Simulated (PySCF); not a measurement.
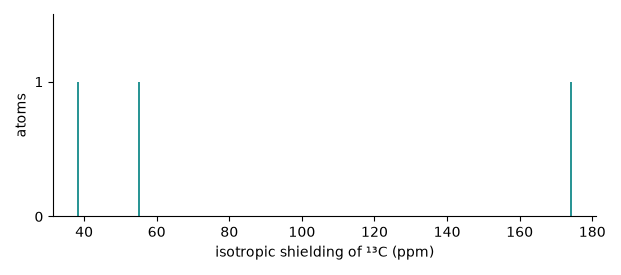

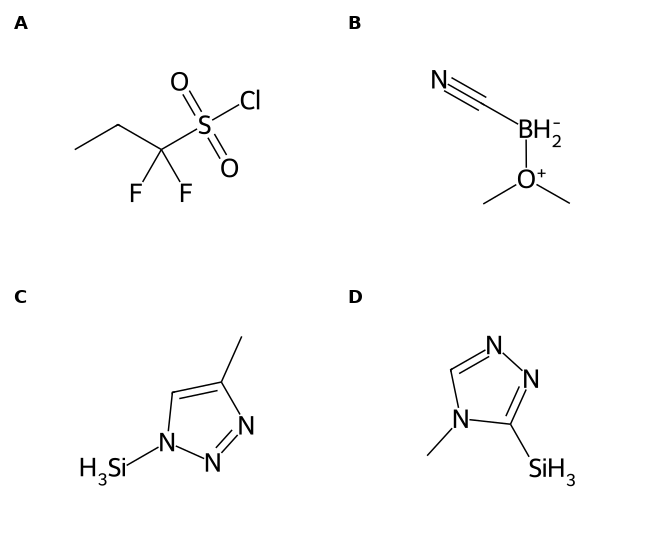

The sticks are computed shieldings of one of the molecules, for one fixed geometry (GFN2-xTB) with near-equal lines merged to their mean. Low shielding means a high chemical shift. Method: GIAO PBE0/pcSseg-1 NMR shielding, non-relativistic, gas phase (PySCF 2.14.0).

**Match the spectrum to a structure.**

C, `Cc1cn([SiH3])nn1`. Its 3 C atoms give lines at 38.3, 55.2, 174.2 ppm.

The geometry is semi-empirical. Around B, Si such bond lengths and angles can be off by a tenth of an ångström or more and by several degrees, and values that hang on the shape move with them.

Timing: 4 timed runs behind this (PBE0/pcSseg-1 NMR shielding; inputs of 14 atoms) took 58 to 96 s of wall time each, on one thread (processor not recorded).
